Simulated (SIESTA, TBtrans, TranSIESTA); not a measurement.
**Transport through 5 atomic layers of AlAs(001), As-terminated, between Al(100) leads**

Which level of theory is enough for the transmission of 5 atomic layers of AlAs(001), As-terminated, between Al(100) leads? The current runs along the third cell vector; the first and last atoms are layers of the leads.

Program: SIESTA 5.4.2, TranSIESTA 5.4.2 and TBtrans 5.4.2. Level of theory: PBE, numerical atomic orbitals (DZP), PseudoDojo norm-conserving files converted to PSML; other levels are named step by step, in the first sound run; inputs show where later runs differ. Results are calculated unless marked as measured.

## Step 1: The starting structure

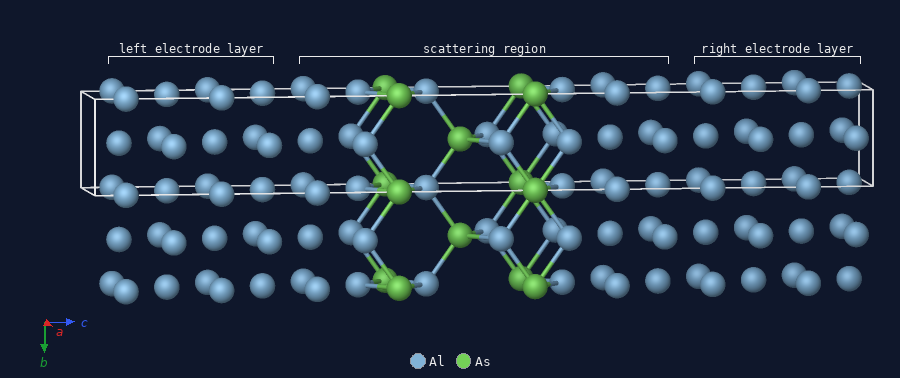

The starting structure, seen from the side, with the c axis across the page (aluminium light blue, arsenic green). 1×2×1 cells are drawn. Some periodic images of atoms are drawn too.

The cell holds 31 atoms: 28 Al and 3 As. Cell: a = 4.040 Å, b = 4.040 Å, c = 32.862 Å, α = 90.0°, β = 90.0°, γ = 90.0°. Regions: left electrode layer, 8 atoms (8 Al); scattering region, 15 atoms (12 Al and 3 As); right electrode layer, 8 atoms (8 Al). The structure's axis is c.

Structure file:

```cif
data_structure
_symmetry_space_group_name_H-M 'P 1'
_symmetry_Int_Tables_number 1
_cell_length_a 4.0400
_cell_length_b 4.0400
_cell_length_c 32.8624
_cell_angle_alpha 90.000
_cell_angle_beta 90.000
_cell_angle_gamma 90.000
_cell_volume 536.37
loop_
_atom_site_label
_atom_site_type_symbol
_atom_site_fract_x
_atom_site_fract_y
_atom_site_fract_z
_atom_site_occupancy
Al1 Al 0.00000 0.00000 0.03073 1
Al2 Al 0.50000 0.50000 0.03073 1
Al3 Al 0.50000 0.00000 0.09220 1
Al4 Al 0.00000 0.50000 0.09220 1
Al5 Al 0.00000 0.00000 0.15367 1
Al6 Al 0.50000 0.50000 0.15367 1
Al7 Al 0.50000 0.00000 0.21514 1
Al8 Al 0.00000 0.50000 0.21514 1
Al9 Al 0.00000 0.00000 0.27661 1
Al10 Al 0.50000 0.50000 0.27661 1
Al11 Al 0.50000 0.00000 0.33808 1
Al12 Al 0.00000 0.50000 0.33808 1
As13 As 0.00000 0.00000 0.38186 1
Al14 Al 0.50000 0.00000 0.42556 1
As15 As 0.50000 0.50000 0.46927 1
Al16 Al 0.00000 0.50000 0.51297 1
As17 As 0.00000 0.00000 0.55667 1
Al18 Al 0.50000 0.00000 0.60046 1
Al19 Al 0.00000 0.50000 0.60046 1
Al20 Al 0.00000 0.00000 0.66192 1
Al21 Al 0.50000 0.50000 0.66192 1
Al22 Al 0.50000 0.00000 0.72339 1
Al23 Al 0.00000 0.50000 0.72339 1
Al24 Al 0.00000 0.00000 0.78486 1
Al25 Al 0.50000 0.50000 0.78486 1
Al26 Al 0.50000 0.00000 0.84633 1
Al27 Al 0.00000 0.50000 0.84633 1
Al28 Al 0.00000 0.00000 0.90780 1
Al29 Al 0.50000 0.50000 0.90780 1
Al30 Al 0.50000 0.00000 0.96927 1
Al31 Al 0.00000 0.50000 0.96927 1
```

## Step 2: The electrode

First the electrode alone: a periodic run of one principal layer, saved for the self-energies. Its Fermi level is the reference for all that follows.

Contents of ELEC.fdf:

```
SystemLabel ELEC
NumberOfAtoms 8
NumberOfSpecies 2
%block ChemicalSpeciesLabel
  1 13 Al
  2 33 As
%endblock ChemicalSpeciesLabel
LatticeConstant 1.0 Ang
%block LatticeVectors
  4.040000 0.000000 0.000000
  0.000000 4.040000 0.000000
  0.000000 0.000000 8.080000
%endblock LatticeVectors
AtomicCoordinatesFormat Ang
%block AtomicCoordinatesAndAtomicSpecies
  0.000000 0.000000 1.010000 1
  2.020000 2.020000 1.010000 1
  2.020000 0.000000 3.030000 1
  0.000000 2.020000 3.030000 1
  0.000000 0.000000 5.050000 1
  2.020000 2.020000 5.050000 1
  2.020000 0.000000 7.070000 1
  0.000000 2.020000 7.070000 1
%endblock AtomicCoordinatesAndAtomicSpecies
XC.Functional GGA
XC.Authors PBE
PAO.BasisSize DZP
PAO.EnergyShift 0.01 Ry
PAO.SplitNorm 0.15
Mesh.Cutoff 250 Ry
ElectronicTemperature 300 K
Spin non-polarized
MaxSCFIterations 200
SCF.MustConverge true
SCF.DM.Tolerance 0.0001
SCF.H.Tolerance 0.001 eV
SCF.Mixer.Method Pulay
SCF.Mixer.Weight 0.05
SCF.Mixer.History 10
WriteMullikenPop 1
%block kgrid.MonkhorstPack
  6 0 0 0.0
  0 6 0 0.0
  0 0 12 0.0
%endblock kgrid.MonkhorstPack
Diag.ParallelOverK true
TS.HS.Save true
TS.DE.Save true
```

On the command line:

```sh
$ OMP_NUM_THREADS=1 mpirun -n 4 siesta ELEC.fdf > dzp.lead.out
```

Log:

```text
[set-up: chosen lines alone; mixer, timer, moment and ruler lines and repeats of a warning are left out throughout]
                           *  WELCOME TO SIESTA  *
reinit: Reading from file ELEC.fdf
reinit: System Label: ELEC
Semicore shell(s) with 10 electrons included in the valence for As
%block PAO.Basis                 # Define Basis set
# WARNING: This information might be incomplete!
Al                    2                    # Species label, number of l-shells
 n=3   0   2                         # n, l, Nzeta
   6.130      4.449
   1.000      1.000
 n=3   1   2 P   1                   # n, l, Nzeta, Polarization, NzetaPol
   7.969      5.883
   1.000      1.000
As                    4                    # Species label, number of l-shells
 n=4   0   2                         # n, l, Nzeta
   4.878      3.442
   1.000      1.000
 n=4   1   2                         # n, l, Nzeta
   6.330      4.543
   1.000      1.000
 n=3   2   1                         # n, l, Nzeta
   2.547
   1.000
 n=4   2   1                         # n, l, Nzeta
   6.330
   1.000
%endblock PAO.Basis
siesta: System type = bulk
initatomlists: Number of atoms, orbitals, and projectors:      8   104   144
redata: Spin configuration                          = none
redata: Mesh Cutoff                                 =   250.0000 Ry
redata: Max. number of SCF Iter                     =      200
Total number of electrons:    24.000000
siesta: k-grid: Number of k-points = 240
Attempting to read DM from file... Failed...
InitMesh: MESH = 40 x 40 x 80 = 128000
InitMesh: Mesh cutoff (required, used) =   250.000   270.931 Ry
[...]
iscf     Eharris(eV)        E_KS(eV)     FreeEng(eV)     dDmax    Ef(eV) dHmax(eV)
   scf:    1     -481.147453     -503.927967     -503.934784  1.649032 -4.636095  0.067310
   scf:    2     -503.929776     -503.928872     -503.935675  0.001825 -4.638046  0.063763
   scf:    3     -503.944680     -503.936961     -503.943513  0.031350 -4.674438  0.000718
   scf:    4     -503.936961     -503.936961     -503.943513  0.000088 -4.674454  0.000393
SCF Convergence by DM+H criterion
max |DM_out - DM_in|         :     0.0000877021
max |H_out - H_in|      (eV) :     0.0003925627
SCF cycle converged after 4 iterations
[...]
siesta: E_KS(eV) =             -503.9370
[...]
Max    0.000000    constrained
[...]
siesta: Final energy (eV):
siesta:  Band Struct. =    -218.886643
siesta:       Kinetic =     184.733382
siesta:       Hartree =       0.758934
siesta:         Edftu =       0.000000
siesta:       Eso     =       0.000000
siesta:    Ext. field =       0.000000
siesta:         Exch. =    -201.165648
siesta:         Corr. =     -34.619771
siesta:     Bulk bias =       0.000000
siesta:   Exch.-corr. =    -235.785420
siesta:  Ion-electron =    -168.999287
siesta:       Ion-ion =    -284.644571
siesta:       Ekinion =       0.000000
siesta: D3 dispersion =       0.000000
siesta:         Total =    -503.936961
siesta:         Fermi =      -4.674454
[...]
WARNING: BASIS_ENTHALPY and BASIS_HARRIS_ENTHALPY files are deprecated. They will be removed in future releases.
[...]
Mulliken Atomic Populations:
Atom #   charge [q] valence [e]  Species
     1     0.000000    3.000000  Al
     2     0.000000    3.000000  Al
     3     0.000000    3.000000  Al
     4    -0.000000    3.000000  Al
     5     0.000000    3.000000  Al
     6    -0.000000    3.000000  Al
     7    -0.000000    3.000000  Al
     8    -0.000000    3.000000  Al
--------------------
 Total     0.000000
[...]
Job completed
Job completed
```

It took 15 s on 4 MPI ranks of Arm Neoverse V1, shared host; peak memory 0.86 GiB.

Numbers from this step:

```
free energy                                    : -503.9435 eV
Fermi energy                                   : -4.674 eV
orbitals                                       : 104
largest coupling past the next principal layer : 0 eV
```

SIESTA lists orbital radii in bohr. The longest on the lead's atoms, 7.97 bohr, is 4.22 Å, so two such orbitals overlap up to 8.43 Å; the nearest atoms of layers two apart are 10.30 Å apart. The projectors of the pseudopotentials let the Hamiltonian reach a little farther than the overlap.

The open system couples each principal layer to its neighbours alone. The stored Hamiltonian has no element past the next layer.

(Continued in part 2 of 4.)

[Logs are printed without paths, hosts, clocks, repeated set-up lines and the standing remarks that a program may print on its own settings, such as how far it seeks lower states.]

[Hosts, paths, dates, database ids (printed as entryN), source tags and the programs' standing remarks are cut or masked in the printed files.]

[The hand estimate by Mott's formula is printed only where it lies within 25 % of the full integral.]
